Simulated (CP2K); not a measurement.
# AlNH4O2 (SMILES [NH2][Al]([OH])[OH]): PM3

Aim: the energy change on altering one bond length of AlNH4O2 at PM3, from 2 runs. 

The calculation is run with CP2K 2026.2.

2 further runs of the same task are left out: 2 set aside as unsound or not needed.

## (1) Starting point

The species is AlNH4O2 (8 atoms), meant as a singlet with charge 0. As SMILES, `[NH2][Al]([OH])[OH]`. The coordinates come from a PBE0-D4/def2-TZVP relaxation. This is one conformer, not always the lowest.

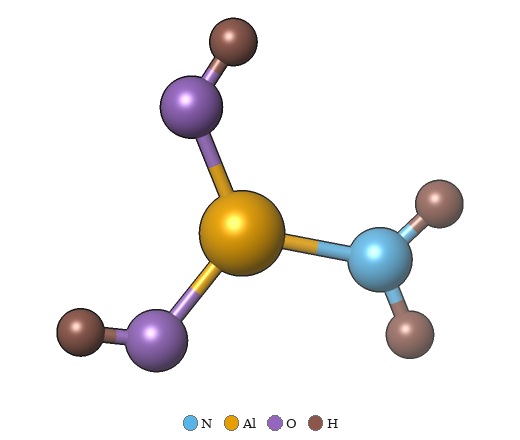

Viewed from a chosen angle; nitrogen blue, aluminium amber, oxygen purple, hydrogen brown.

## (2) A single-point energy at PM3

Contents of molecule.inp:

```
&FORCE_EVAL
    METHOD Quickstep
    &DFT
        &QS
            METHOD PM3
            EPS_DEFAULT 1.0E-10
            &SE
                &COULOMB
                    CUTOFF [angstrom] 50
                    RC_RANGE [angstrom] 0
                &END
                &EXCHANGE
                    CUTOFF [angstrom] 50
                    RC_RANGE [angstrom] 0
                &END
            &END
        &END
        &POISSON
            PERIODIC NONE
            POISSON_SOLVER ANALYTIC
        &END
        &SCF
            SCF_GUESS ATOMIC
            EPS_SCF 1.0E-06
            MAX_SCF 100
            ADDED_MOS 2
            &DIAGONALIZATION
                ALGORITHM STANDARD
            &END
            &MIXING
                METHOD DIRECT_P_MIXING
                ALPHA 0.4
            &END
        &END
        &PRINT
            &MOMENTS
                PERIODIC F
                REFERENCE COM
                MAX_MOMENT 1
            &END
            &MO ON
                ENERGIES T
                OCCUPATION_NUMBERS T
                NDIGITS 6
                &EACH
                    QS_SCF 0
                &END
                ADD_LAST NUMERIC
            &END
            &HIRSHFELD OFF
            &END
        &END
    &END
    &SUBSYS
        &CELL
            ABC 11.7 12.6 9.2
            PERIODIC NONE
        &END
        &COORD
            UNIT bohr
            N     -0.8568018     2.5906255     0.3004665
            Al     0.0413850    -0.5939409    -0.0287238
            O      2.9657362    -1.5233082    -0.9465638
            O     -2.1544768    -2.8272193     0.6126492
            H      0.2509556     4.1007057    -0.0170075
            H     -2.5938381     3.1407248     0.8460304
            H      4.3218036    -0.4040234    -1.3468078
            H     -1.8005311    -4.5916565     0.4746992
        &END
        &TOPOLOGY
            &CENTER_COORDINATES
            &END
        &END
    &END
&END

&GLOBAL
    PROJECT molecule
    RUN_TYPE ENERGY
    PRINT_LEVEL MEDIUM
&END
```

On the command line:

```
$ OMP_NUM_THREADS=1 cp2k.psmp -i molecule.inp -o molecule.out
```

Log:

```text
CP2K| version string:                                       CP2K version 2026.2
[...]
 GLOBAL| Method name                                                        CP2K
[...]
 GLOBAL| Run type                                                         ENERGY
[...]
                             - Atoms:                                          8
[...]
                             - Spherical basis functions:                     20
[...]
 Number of electrons:                                                         24
[...]
     1 P_Mix/Diag. 0.40E+00    0.0     0.78577260       -26.6026103334 -2.66E+01
[...]
    17 DIIS/Diag.  0.17E-06    0.0     0.00000023       -31.8006987269 -1.73E-12
  *** SCF run converged in    17 steps ***
  Core-core repulsion energy [eV]:                           1266.02581881340870
  Core Hamiltonian energy [eV]:                             -1423.23323358126777
  Two-electron integral energy [eV]:                        -1416.26721039152540
  Electronic energy [eV]:                                   -2131.36683877703035
  Total energy [eV]:                                         -865.34101996362165
  Atomic reference energy [eV]:                               858.00626174351817
  Heat of formation [kcal/mol]:                              -169.14355617132352
[...]
 SE_DIPOLE| Moment [Debye]         -0.60486894      -2.08508042       0.15241219
 SE_DIPOLE| Derivative [a.u.]       0.00000000       0.00000000       0.00000000
 ENERGY| Total FORCE_EVAL ( QS ) energy [hartree]            -31.800698726872241
[...]
```

Wall time 1.1 s (1 thread of Intel Xeon Platinum 8375C at 2.90GHz (Ice Lake), shared host); peak memory 0.19 GiB.

## (3) The distorted shape

Contents of mol.inp:

```
&GLOBAL
 PROJECT_NAME mol
 RUN_TYPE ENERGY
 PRINT_LEVEL MEDIUM
&END GLOBAL

&FORCE_EVAL
 METHOD Quickstep
 &DFT
  &QS
   METHOD PM3
   EPS_DEFAULT 1.0E-10
   &SE
    &COULOMB
     CUTOFF [angstrom] 50
     RC_RANGE [angstrom] 0
    &END COULOMB
    &EXCHANGE
     CUTOFF [angstrom] 50
     RC_RANGE [angstrom] 0
    &END EXCHANGE
   &END SE
  &END QS
  # cluster boundary conditions
  &POISSON
   PERIODIC NONE
   POISSON_SOLVER ANALYTIC
  &END POISSON
  # self-consistent field
  &SCF
   SCF_GUESS ATOMIC
   EPS_SCF 1.0E-06
   MAX_SCF 100
   ADDED_MOS 2
   &DIAGONALIZATION
    ALGORITHM STANDARD
   &END DIAGONALIZATION
   &MIXING
    METHOD DIRECT_P_MIXING
    ALPHA 0.4
   &END MIXING
  &END SCF
  &PRINT
   &MOMENTS
    PERIODIC F
    REFERENCE COM
    MAX_MOMENT 1
   &END MOMENTS
   &MO ON
    ENERGIES T
    OCCUPATION_NUMBERS T
    NDIGITS 6
    &EACH
     QS_SCF 0
    &END EACH
    ADD_LAST NUMERIC
   &END MO
   &HIRSHFELD OFF
   &END HIRSHFELD
  &END PRINT
 &END DFT
 # atoms, cell and kinds
 &SUBSYS
  # box in angstrom
  &CELL
   ABC 12.1 12.6 9.3
   PERIODIC NONE
  &END CELL
  &COORD
   UNIT bohr
   N     -1.7340902     2.8694301     0.5758128
   Al    -0.8359033    -0.3151364     0.2466225
   O      2.9657362    -1.5233082    -0.9465638
   O     -3.0317651    -2.5484147     0.8879955
   H     -0.6263327     4.3795102     0.2583388
   H     -3.4711264     3.4195293     1.1213767
   H      4.3218036    -0.4040234    -1.3468078
   H     -2.6778194    -4.3128520     0.7500455
  &END COORD
  &TOPOLOGY
   &CENTER_COORDINATES
   &END CENTER_COORDINATES
  &END TOPOLOGY
 &END SUBSYS
&END FORCE_EVAL
```

On the command line:

```
$ OMP_NUM_THREADS=1 cp2k.psmp -i mol.inp > mol.out 2>&1
```

Log:

```text
CP2K| version string:                                       CP2K version 2026.2
[...]
 GLOBAL| Method name                                                        CP2K
[...]
 GLOBAL| Run type                                                         ENERGY
[...]
                             - Atoms:                                          8
[...]
                             - Spherical basis functions:                     20
[...]
 Number of electrons:                                                         24
[...]
     1 P_Mix/Diag. 0.40E+00    0.0     0.78141323       -26.7103815250 -2.67E+01
[...]
    18 DIIS/Diag.  0.14E-06    0.0     0.00000050       -31.7441323653 -3.34E-12
  *** SCF run converged in    18 steps ***
  Core-core repulsion energy [eV]:                           1197.05507954610880
  Core Hamiltonian energy [eV]:                             -1419.53262548690896
  Two-electron integral energy [eV]:                        -1282.64845009183182
  Electronic energy [eV]:                                   -2060.85685053282532
  Total energy [eV]:                                         -863.80177098671606
  Atomic reference energy [eV]:                               858.00626174351817
  Heat of formation [kcal/mol]:                              -133.64762870185541
[...]
 SE_DIPOLE| Moment [Debye]          1.25136974      -2.88346344      -0.43358310
 SE_DIPOLE| Derivative [a.u.]       0.00000000       0.00000000       0.00000000
 ENERGY| Total FORCE_EVAL ( QS ) energy [hartree]            -31.744132365344299
[...]
```

It took 1.1 s on 1 thread of Intel Xeon Platinum 8375C at 2.90GHz (Ice Lake), shared host; peak memory 0.18 GiB.

## (4) Summary of results

At PM3:

| quantity | value |
| --- | --- |
| first shape: total energy | -31.80070 Eh |
| first shape: dipole moment | 2.18 D |
| first shape: HOMO energy | -9.22 eV |
| first shape: LUMO energy | -0.57 eV |
| first shape: HOMO–LUMO gap | 8.65 eV |
| first shape: heat of formation | -169.1 kcal/mol |
| distorted shape: total energy | -31.74413 Eh |
| distorted shape: dipole moment | 3.17 D |
| distorted shape: HOMO energy | -9.65 eV |
| distorted shape: LUMO energy | -1.22 eV |
| distorted shape: HOMO–LUMO gap | 8.43 eV |
| distorted shape: heat of formation | -133.6 kcal/mol |
| energy change with the Al2–O3 bond stretched from 1.695 to 2.203 Å | 1.539 eV |

With the Al2–O3 bond stretched from 1.695 to 2.203 Å the energy rises by 1.54 eV (149 kJ/mol). The first shape isn't relaxed at this level, so the change isn't measured from a minimum.
